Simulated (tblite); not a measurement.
Run report: C₃H₆NSSi, geometry relaxation

C₃H₆NSSi, multiplicity 2, computed with GFN2-xTB geometry optimisation, gas phase (tblite 0.8.0).

It belongs to a series of runs on one base structure; here: H removed from sp3 C.

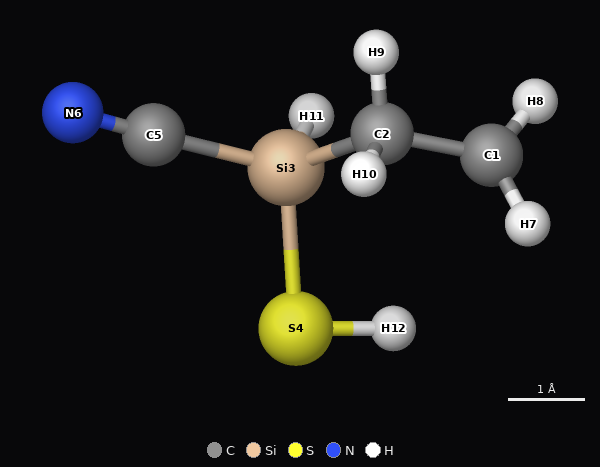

Figure 1. The input geometry (ball-and-stick view, seen at a tilt; atoms are numbered from 1 in the order of the input).

## Key numbers

```json
{"quantity": "outcome", "value": "converged"}
{"quantity": "total energy", "value": "−469.6512 eV"}
{"quantity": "hardware", "value": "1 CPU thread, shared host"}
{"quantity": "peak memory", "value": "0.18 GiB"}
```

## Input file
```
{"job": {"kind": "relax", "xc": "GFN2-xTB", "basis": "xTB"}, "charge": 0, "multiplicity": 2}
C      1.469300    -1.242600    -0.023400
C      0.801400    -0.037200     0.586200
Si    -0.678200     0.645800    -0.312100
S     -2.188500    -0.892400    -0.437300
C     -1.384400     2.154600     0.569200
N     -1.793500     3.095800     1.108500
H      1.238800    -2.234200     0.339700
H      2.205100    -1.119700    -0.805500
H      1.564200     0.746800     0.684600
H      0.505900    -0.300500     1.623800
H     -0.301200     0.968100    -1.718400
H     -1.437700    -1.785100    -1.097200
```

The first line tells a small driver script what to run in tblite; the rest is the geometry in Å.

Command:
```bash
OMP_NUM_THREADS=1 python <driver script> task.json out
```

## What the program printed
```
step      E/eV     max force
  0    -469.43256    2.577
  1    -469.48301    4.663
  2    -469.55859    1.365
  3    -469.57747    0.495
  4    -469.58524    0.435
  5    -469.59880    0.764
  6    -469.61046    0.628
  7    -469.61693    0.245
  8    -469.62032    0.176
  9    -469.62319    0.218
 10    -469.62573    0.233
 11    -469.62746    0.130
 12    -469.62856    0.088
 13    -469.62969    0.162
 14    -469.63124    0.204
 15    -469.63298    0.147
 16    -469.63436    0.128
 17    -469.63538    0.097
 18    -469.63625    0.130
 19    -469.63698    0.102
 20    -469.63760    0.060
 21    -469.63809    0.058
 22    -469.63854    0.090
 23    -469.63905    0.087
 24    -469.63957    0.081
 25    -469.63999    0.059
 26    -469.64033    0.051
 27    -469.64066    0.061
 28    -469.64100    0.060
 29    -469.64130    0.061
 30    -469.64151    0.043
 31    -469.64168    0.040
 32    -469.64187    0.042
 33    -469.64215    0.049
 34    -469.64247    0.063
 35    -469.64275    0.052
 36    -469.64298    0.053
 37    -469.64324    0.052
 38    -469.64364    0.063
 39    -469.64425    0.104
 40    -469.64494    0.103
 41    -469.64547    0.064
 42    -469.64583    0.053
 43    -469.64621    0.055
 44    -469.64680    0.108
 45    -469.64754    0.097
 46    -469.64771    0.097
 47    -469.64824    0.046
 48    -469.64836    0.033
 49    -469.64852    0.041
 50    -469.64862    0.039
 51    -469.64875    0.031
 52    -469.64884    0.029
 53    -469.64896    0.047
 54    -469.64912    0.062
 55    -469.64929    0.051
 56    -469.64940    0.023
 57    -469.64948    0.026
 58    -469.64958    0.054
 59    -469.64977    0.083
 60    -469.65002    0.087
 61    -469.65026    0.051
 62    -469.65038    0.025
 63    -469.65044    0.026
 64    -469.65051    0.043
 65    -469.65062    0.051
 66    -469.65086    0.041
 67    -469.65096    0.019
 68    -469.65100    0.017
 69    -469.65104    0.020
 70    -469.65109    0.021
 71    -469.65113    0.017
 72    -469.65116    0.010
 73    -469.65117    0.008
```

## Trajectory as extended XYZ (Å, eV, eV/Å), 18 of the 74 frames kept, from step=0 to step=73
```
12
Properties=species:S:1:pos:R:3:forces:R:3 step=0 energy=-469.43256
C     1.4693   -1.2426   -0.0234   -0.5850   0.7620   0.2780
C     0.8014   -0.0372    0.5862    1.8990  -1.3480   1.1040
Si   -0.6782    0.6458   -0.3121   -0.7390   0.4410  -1.1830
S    -2.1885   -0.8924   -0.4373   -0.0370  -0.0980  -0.0580
C    -1.3844    2.1546    0.5692   -0.4740   0.9590   0.5290
N    -1.7935    3.0958    1.1085    0.6370  -1.4480  -0.8050
H     1.2388   -2.2342    0.3397    0.0330   0.3100  -0.1820
H     2.2051   -1.1197   -0.8055   -0.2790  -0.0340   0.2250
H     1.5642    0.7468    0.6846   -0.2010   0.0210  -0.1320
H     0.5059   -0.3005    1.6238    0.0220   0.0850  -0.4420
H    -0.3012    0.9681   -1.7184   -0.1920   0.0950   0.4830
H    -1.4377   -1.7851   -1.0972   -0.0850   0.2560   0.1830
12
Properties=species:S:1:pos:R:3:forces:R:3 step=4 energy=-469.58524
C     1.4563   -1.2289   -0.0179   -0.0780   0.1270   0.0830
C     0.8546   -0.0679    0.6160    0.0610   0.0270   0.1570
Si   -0.6925    0.6521   -0.3400    0.1100  -0.1470  -0.0270
S    -2.1952   -0.8937   -0.4381   -0.0860   0.0440   0.0110
C    -1.3854    2.1449    0.5590    0.0710  -0.3370  -0.2660
N    -1.7828    3.0740    1.0991    0.0340  -0.0380   0.0300
H     1.2373   -2.2190    0.3294   -0.0960  -0.0270  -0.0600
H     2.1885   -1.1191   -0.7941   -0.0580   0.0450  -0.0350
H     1.5635    0.7554    0.6795    0.0500   0.0920  -0.0190
H     0.5037   -0.3032    1.6217    0.0290  -0.0420   0.0350
H    -0.3078    0.9785   -1.7077   -0.0450   0.1580   0.0090
H    -1.4389   -1.7738   -1.0889    0.0080   0.0980   0.0830
12
Properties=species:S:1:pos:R:3:forces:R:3 step=9 energy=-469.62319
C     1.4496   -1.2141   -0.0036    0.0740  -0.0740  -0.0380
C     0.8720   -0.0555    0.6492   -0.0360  -0.0410  -0.1140
Si   -0.6677    0.6111   -0.3546    0.0170   0.0190   0.0080
S    -2.2149   -0.8777   -0.4357    0.0070   0.0060  -0.0110
C    -1.3834    2.0918    0.5112   -0.0430   0.1480   0.1450
N    -1.7542    3.0165    1.0815    0.0480  -0.1830  -0.1090
H     1.2038   -2.2133    0.3078   -0.0660   0.0920  -0.0450
H     2.1625   -1.1022   -0.7996   -0.0660   0.0290   0.0150
H     1.5736    0.7773    0.6848   -0.0090  -0.0050   0.0990
H     0.5164   -0.3069    1.6466    0.0470   0.0920   0.0940
H    -0.3173    1.0227   -1.7060    0.0560  -0.0030  -0.0590
H    -1.4393   -1.7504   -1.0635   -0.0290  -0.0790   0.0150
12
Properties=species:S:1:pos:R:3:forces:R:3 step=13 energy=-469.62969
C     1.4558   -1.2134   -0.0014   -0.0410   0.0620   0.0350
C     0.8708   -0.0564    0.6487    0.0430   0.0580   0.0940
Si   -0.6594    0.6067   -0.3625    0.0210   0.0020  -0.0260
S    -2.2150   -0.8734   -0.4389    0.0140  -0.0100  -0.0270
C    -1.3772    2.0783    0.5122    0.0510  -0.0840  -0.0360
N    -1.7533    3.0009    1.0761   -0.0720   0.1150   0.0880
H     1.1806   -2.2052    0.2956   -0.0350  -0.0480  -0.0420
H     2.1517   -1.0929   -0.8072    0.0060  -0.0090  -0.0390
H     1.5711    0.7763    0.7036    0.0350   0.0330  -0.0360
H     0.5310   -0.2881    1.6594   -0.0360  -0.0220  -0.0300
H    -0.3078    1.0292   -1.7137    0.0430  -0.0330  -0.0020
H    -1.4471   -1.7628   -1.0538   -0.0300  -0.0630   0.0210
12
Properties=species:S:1:pos:R:3:forces:R:3 step=17 energy=-469.63538
C     1.4547   -1.2036    0.0055   -0.0120   0.0020  -0.0190
C     0.8827   -0.0446    0.6644   -0.0340   0.0130  -0.0580
Si   -0.6439    0.6058   -0.3718   -0.0110   0.0060   0.0340
S    -2.2116   -0.8722   -0.4506    0.0580   0.0490  -0.0120
C    -1.3681    2.0696    0.5199   -0.0330   0.0470  -0.0310
N    -1.7626    2.9891    1.0801    0.0280  -0.0830  -0.0100
H     1.1470   -2.1989    0.2664   -0.0190   0.0480  -0.0090
H     2.1340   -1.0863   -0.8177   -0.0160   0.0090   0.0310
H     1.5824    0.7895    0.7134    0.0190  -0.0190  -0.0080
H     0.5324   -0.2755    1.6711   -0.0020  -0.0110  -0.0250
H    -0.2817    1.0246   -1.7254    0.0170  -0.0480   0.0820
H    -1.4640   -1.7981   -1.0373    0.0040  -0.0130   0.0260
12
Properties=species:S:1:pos:R:3:forces:R:3 step=21 energy=-469.63809
C     1.4494   -1.1969    0.0045   -0.0220  -0.0030  -0.0370
C     0.8834   -0.0365    0.6646    0.0260  -0.0200   0.0230
Si   -0.6371    0.6061   -0.3691    0.0080  -0.0060  -0.0050
S    -2.2023   -0.8646   -0.4583   -0.0490  -0.0310   0.0020
C    -1.3682    2.0675    0.5125   -0.0200  -0.0030  -0.0220
N    -1.7654    2.9765    1.0861   -0.0200   0.0310   0.0360
H     1.1266   -2.1891    0.2523   -0.0290  -0.0020   0.0150
H     2.1258   -1.0808   -0.8189    0.0350   0.0140  -0.0180
H     1.5906    0.7913    0.7152   -0.0060  -0.0100   0.0000
H     0.5324   -0.2719    1.6696    0.0050   0.0080   0.0010
H    -0.2646    1.0135   -1.7170    0.0410  -0.0020  -0.0260
H    -1.4695   -1.8158   -1.0235    0.0310   0.0240   0.0310
12
Properties=species:S:1:pos:R:3:forces:R:3 step=26 energy=-469.64033
C     1.4371   -1.1922   -0.0093   -0.0100   0.0000   0.0060
C     0.8885   -0.0338    0.6678   -0.0320   0.0110  -0.0240
Si   -0.6337    0.6056   -0.3702   -0.0200   0.0240  -0.0030
S    -2.2057   -0.8633   -0.4641    0.0110   0.0210   0.0070
C    -1.3774    2.0697    0.5021   -0.0070   0.0080   0.0350
N    -1.7716    2.9663    1.0984    0.0040  -0.0330  -0.0380
H     1.0989   -2.1797    0.2407    0.0220   0.0040  -0.0450
H     2.1277   -1.0732   -0.8225   -0.0230  -0.0310   0.0340
H     1.5983    0.7906    0.7172   -0.0040   0.0040   0.0010
H     0.5356   -0.2682    1.6714    0.0200  -0.0160   0.0130
H    -0.2341    1.0010   -1.7150    0.0100  -0.0020  -0.0100
H    -1.4624   -1.8234   -0.9984    0.0290   0.0110   0.0240
12
Properties=species:S:1:pos:R:3:forces:R:3 step=30 energy=-469.64151
C     1.4268   -1.1889   -0.0153    0.0040  -0.0090   0.0030
C     0.8844   -0.0303    0.6669    0.0140  -0.0210   0.0090
Si   -0.6359    0.6096   -0.3737    0.0410  -0.0040   0.0120
S    -2.2056   -0.8591   -0.4655    0.0110   0.0020  -0.0070
C    -1.3823    2.0681    0.5016    0.0110  -0.0130  -0.0040
N    -1.7778    2.9616    1.1006   -0.0250   0.0300   0.0060
H     1.0885   -2.1777    0.2258   -0.0150  -0.0120  -0.0050
H     2.1272   -1.0761   -0.8193    0.0050   0.0090  -0.0080
H     1.5998    0.7900    0.7173   -0.0270  -0.0040  -0.0130
H     0.5420   -0.2702    1.6736   -0.0170   0.0070  -0.0180
H    -0.2160    0.9942   -1.7160   -0.0170   0.0100   0.0010
H    -1.4499   -1.8219   -0.9780    0.0150   0.0060   0.0250
12
Properties=species:S:1:pos:R:3:forces:R:3 step=34 energy=-469.64247
C     1.4211   -1.1908   -0.0199    0.0260  -0.0170  -0.0040
C     0.8846   -0.0336    0.6673   -0.0070   0.0060  -0.0110
Si   -0.6277    0.6131   -0.3730   -0.0600   0.0120  -0.0130
S    -2.2007   -0.8527   -0.4692    0.0150   0.0150  -0.0040
C    -1.3841    2.0674    0.5035    0.0040   0.0370   0.0080
N    -1.7891    2.9596    1.0992    0.0040  -0.0330  -0.0290
H     1.0736   -2.1791    0.2095   -0.0130  -0.0100   0.0060
H     2.1267   -1.0756   -0.8187    0.0110   0.0030  -0.0180
H     1.5947    0.7895    0.7142    0.0450  -0.0010   0.0080
H     0.5413   -0.2703    1.6727   -0.0230  -0.0170   0.0250
H    -0.2058    0.9928   -1.7166   -0.0160   0.0210   0.0150
H    -1.4334   -1.8209   -0.9509    0.0150  -0.0180   0.0160
12
Properties=species:S:1:pos:R:3:forces:R:3 step=39 energy=-469.64425
C     1.4212   -1.1982   -0.0249   -0.0330   0.0310   0.0180
C     0.8824   -0.0406    0.6629    0.0120   0.0030   0.0150
Si   -0.6303    0.6249   -0.3733    0.0790  -0.0300  -0.0040
S    -2.1919   -0.8451   -0.4777   -0.0100  -0.0570  -0.0190
C    -1.3830    2.0761    0.5039   -0.0100  -0.0340  -0.0380
N    -1.8124    2.9609    1.0912   -0.0260   0.0860   0.0520
H     1.0524   -2.1839    0.1867    0.0200   0.0150  -0.0080
H     2.1301   -1.0783   -0.8212   -0.0130  -0.0200   0.0120
H     1.6006    0.7781    0.7124   -0.0190  -0.0430   0.0270
H     0.5314   -0.2789    1.6690    0.0280   0.0060  -0.0690
H    -0.2027    1.0063   -1.7130   -0.0090   0.0380  -0.0140
H    -1.3966   -1.8221   -0.8979   -0.0190   0.0040   0.0280
12
Properties=species:S:1:pos:R:3:forces:R:3 step=43 energy=-469.64621
C     1.4145   -1.2014   -0.0310   -0.0170  -0.0150  -0.0480
C     0.8828   -0.0449    0.6598    0.0000  -0.0010  -0.0120
Si   -0.6219    0.6345   -0.3759   -0.0310   0.0350  -0.0030
S    -2.1816   -0.8438   -0.4933    0.0410   0.0310  -0.0020
C    -1.3885    2.0853    0.4993   -0.0390  -0.0040   0.0130
N    -1.8385    2.9618    1.0857    0.0410  -0.0230  -0.0290
H     1.0230   -2.1828    0.1536    0.0070  -0.0210   0.0230
H     2.1278   -1.0834   -0.8229    0.0130  -0.0090  -0.0070
H     1.6110    0.7607    0.7202    0.0090   0.0370   0.0190
H     0.5259   -0.2872    1.6593   -0.0130  -0.0140   0.0340
H    -0.1940    1.0307   -1.7122   -0.0040   0.0220   0.0010
H    -1.3591   -1.8302   -0.8244   -0.0080  -0.0380   0.0100
12
Properties=species:S:1:pos:R:3:forces:R:3 step=47 energy=-469.64824
C     1.3997   -1.2076   -0.0495   -0.0120  -0.0020  -0.0010
C     0.8833   -0.0505    0.6543   -0.0150  -0.0040   0.0050
Si   -0.6153    0.6519   -0.3797   -0.0040   0.0150   0.0050
S    -2.1569   -0.8405   -0.5119   -0.0330   0.0220   0.0010
C    -1.4059    2.0905    0.4948    0.0140  -0.0090   0.0140
N    -1.8577    2.9692    1.0760    0.0140  -0.0130  -0.0150
H     1.0005   -2.1889    0.1279    0.0170   0.0340   0.0190
H     2.1306   -1.0947   -0.8254    0.0090   0.0000  -0.0180
H     1.6201    0.7471    0.7343   -0.0140  -0.0070  -0.0210
H     0.5173   -0.3016    1.6495   -0.0130  -0.0110   0.0070
H    -0.1916    1.0687   -1.7109    0.0160   0.0150   0.0020
H    -1.3229   -1.8443   -0.7415    0.0200  -0.0410   0.0020
12
Properties=species:S:1:pos:R:3:forces:R:3 step=52 energy=-469.64884
C     1.3992   -1.2053   -0.0520    0.0030  -0.0130   0.0050
C     0.8801   -0.0511    0.6541    0.0000   0.0020  -0.0120
Si   -0.6160    0.6514   -0.3809   -0.0190  -0.0040  -0.0020
S    -2.1584   -0.8414   -0.5129    0.0120  -0.0210  -0.0150
C    -1.4041    2.0877    0.4980    0.0100   0.0130   0.0070
N    -1.8507    2.9726    1.0737    0.0090  -0.0150  -0.0030
H     1.0109   -2.1869    0.1401    0.0050  -0.0130   0.0040
H     2.1314   -1.0959   -0.8280   -0.0130   0.0160   0.0010
H     1.6158    0.7468    0.7323   -0.0050   0.0160   0.0000
H     0.5140   -0.3054    1.6488    0.0000  -0.0010  -0.0080
H    -0.1937    1.0782   -1.7099    0.0140   0.0020   0.0080
H    -1.3272   -1.8512   -0.7452   -0.0150   0.0190   0.0160
12
Properties=species:S:1:pos:R:3:forces:R:3 step=56 energy=-469.64940
C     1.3928   -1.2063   -0.0585    0.0100  -0.0090   0.0100
C     0.8757   -0.0530    0.6497   -0.0020  -0.0050   0.0030
Si   -0.6165    0.6533   -0.3857    0.0000   0.0170   0.0080
S    -2.1526   -0.8435   -0.5275   -0.0130   0.0080  -0.0170
C    -1.4010    2.0877    0.4996   -0.0160   0.0080  -0.0060
N    -1.8554    2.9713    1.0712    0.0170  -0.0120   0.0060
H     1.0043   -2.1881    0.1342    0.0200  -0.0020  -0.0080
H     2.1264   -1.0930   -0.8320   -0.0060  -0.0060  -0.0140
H     1.6110    0.7453    0.7311   -0.0060   0.0010   0.0020
H     0.5090   -0.3124    1.6423   -0.0070   0.0140   0.0120
H    -0.1779    1.0955   -1.7042   -0.0020  -0.0090  -0.0030
H    -1.3145   -1.8574   -0.7021    0.0050  -0.0040   0.0080
12
Properties=species:S:1:pos:R:3:forces:R:3 step=60 energy=-469.65002
C     1.3957   -1.2084   -0.0566    0.0080   0.0390  -0.0010
C     0.8713   -0.0559    0.6481   -0.0010   0.0040   0.0160
Si   -0.6189    0.6557   -0.3881    0.0100  -0.0550  -0.0360
S    -2.1534   -0.8438   -0.5469    0.0190   0.0180  -0.0140
C    -1.4000    2.0876    0.4986    0.0040  -0.0300  -0.0210
N    -1.8488    2.9696    1.0756   -0.0260   0.0650   0.0520
H     1.0137   -2.1926    0.1336    0.0020  -0.0160   0.0130
H     2.1171   -1.0904   -0.8414   -0.0070   0.0020   0.0030
H     1.6018    0.7476    0.7296    0.0010  -0.0220  -0.0030
H     0.5022   -0.3103    1.6417    0.0070  -0.0070  -0.0080
H    -0.1675    1.1034   -1.7007   -0.0120  -0.0090  -0.0080
H    -1.3121   -1.8631   -0.6754   -0.0050   0.0120   0.0090
12
Properties=species:S:1:pos:R:3:forces:R:3 step=64 energy=-469.65051
C     1.3956   -1.2083   -0.0581   -0.0070  -0.0160   0.0010
C     0.8659   -0.0584    0.6460   -0.0020  -0.0020  -0.0030
Si   -0.6222    0.6546   -0.3935    0.0030   0.0390   0.0150
S    -2.1523   -0.8433   -0.5658    0.0010  -0.0140  -0.0160
C    -1.4030    2.0889    0.4977    0.0030   0.0070   0.0160
N    -1.8414    2.9731    1.0813    0.0140  -0.0360  -0.0190
H     1.0281   -2.1974    0.1405    0.0010   0.0140   0.0090
H     2.1109   -1.0889   -0.8480    0.0000   0.0150  -0.0010
H     1.5946    0.7457    0.7284    0.0080   0.0020   0.0020
H     0.4966   -0.3145    1.6383    0.0000  -0.0090   0.0080
H    -0.1631    1.1138   -1.6989   -0.0110  -0.0140  -0.0190
H    -1.3086   -1.8659   -0.6499   -0.0100   0.0150   0.0070
12
Properties=species:S:1:pos:R:3:forces:R:3 step=69 energy=-469.65104
C     1.3953   -1.2076   -0.0569   -0.0050   0.0080  -0.0090
C     0.8620   -0.0596    0.6467    0.0010   0.0050   0.0010
Si   -0.6208    0.6576   -0.3988   -0.0010  -0.0180  -0.0080
S    -2.1508   -0.8399   -0.5929    0.0080   0.0000   0.0000
C    -1.4000    2.0862    0.4996    0.0160   0.0020  -0.0030
N    -1.8344    2.9681    1.0889   -0.0110   0.0010   0.0080
H     1.0371   -2.1984    0.1469    0.0030  -0.0020   0.0020
H     2.0998   -1.0792   -0.8551    0.0060  -0.0110  -0.0030
H     1.5908    0.7449    0.7294   -0.0010   0.0020   0.0100
H     0.4933   -0.3178    1.6389   -0.0060   0.0050  -0.0040
H    -0.1609    1.1125   -1.7061   -0.0050  -0.0020   0.0020
H    -1.3103   -1.8674   -0.6225   -0.0050   0.0090   0.0030
12
Properties=species:S:1:pos:R:3:forces:R:3 step=73 energy=-469.65117
C     1.3926   -1.2066   -0.0603    0.0030  -0.0030   0.0030
C     0.8610   -0.0593    0.6464    0.0010   0.0000  -0.0030
Si   -0.6196    0.6577   -0.4009    0.0020   0.0080  -0.0010
S    -2.1486   -0.8390   -0.6006    0.0020  -0.0060   0.0040
C    -1.3960    2.0870    0.4998   -0.0020  -0.0010  -0.0010
N    -1.8365    2.9650    1.0907    0.0020  -0.0050   0.0020
H     1.0377   -2.1981    0.1465    0.0000  -0.0010   0.0000
H     2.0989   -1.0801   -0.8573    0.0010   0.0000   0.0020
H     1.5904    0.7443    0.7327   -0.0020   0.0020   0.0020
H     0.4902   -0.3185    1.6376   -0.0020  -0.0010  -0.0060
H    -0.1610    1.1137   -1.7078    0.0020   0.0010  -0.0030
H    -1.3079   -1.8667   -0.6088   -0.0060   0.0050   0.0020
```

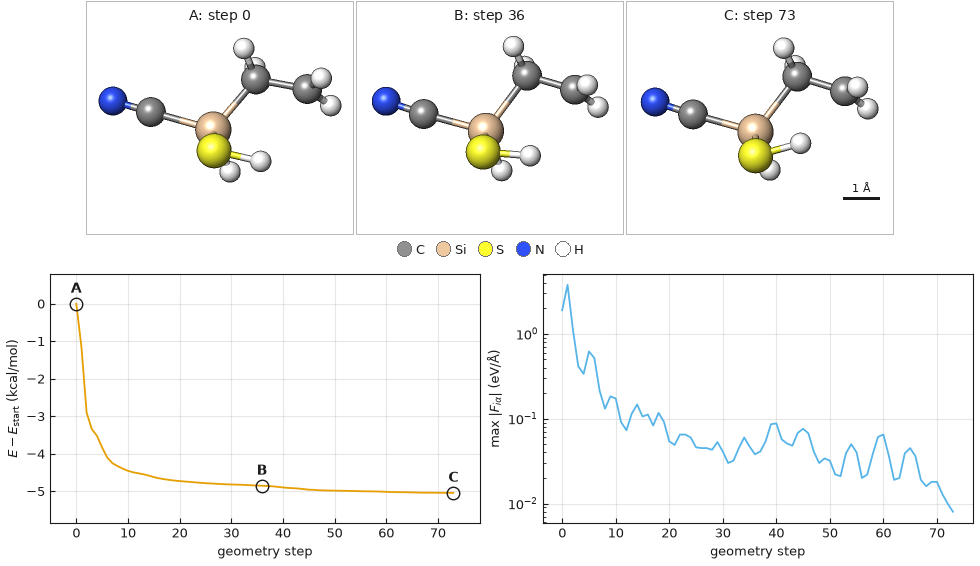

Figure 2. Frames of the relaxation (ball-and-stick view, seen at a tilt) above the curves, on which the letters mark them (steps are counted from 0).

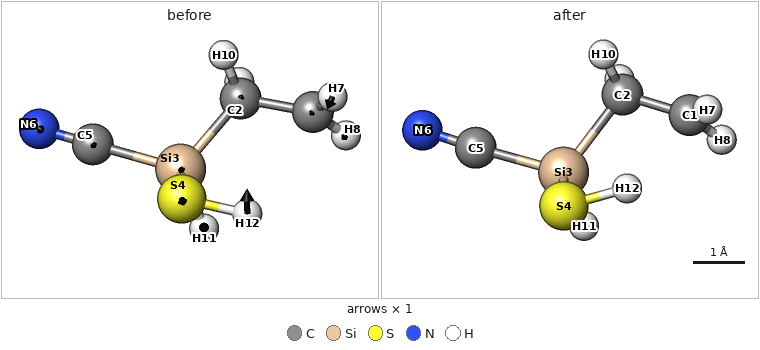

Figure 3. Before (left) and after (right) the relaxation, at one scale (ball-and-stick view, seen at a tilt). The black arrows give the displacements, at true length. After 73 geometry steps the energy has fallen by 5.04 kcal/mol. Largest force component: 1.9 eV/Å at the start, 0.008 eV/Å at the end. The atom that moves furthest after the best rigid fit is H12 (0.51 Å). By element the largest moves are H 0.51 Å, S 0.18 Å, N 0.14 Å, Si 0.11 Å, C 0.10 Å. Distances before and after: C2–Si3 1.861 → 1.950 Å, C1–C2 1.507 → 1.449 Å, Si3–H11 1.491 → 1.458 Å, Si3–C5 1.885 → 1.859 Å. Among the angles that change: C1–C2–Si3 116.8° → 107.9°, S4–Si3–H11 106.0° → 111.0°, C1–C2–H9 107.4° → 112.2°. (Atoms are counted from 1 in the order of the input.)

Run time: the GFN2-xTB geometry optimisation behind this (12 atoms in its input) took 0.37 s (wall time) on one thread of Arm Neoverse V2. The machine was shared, so the time is rough.
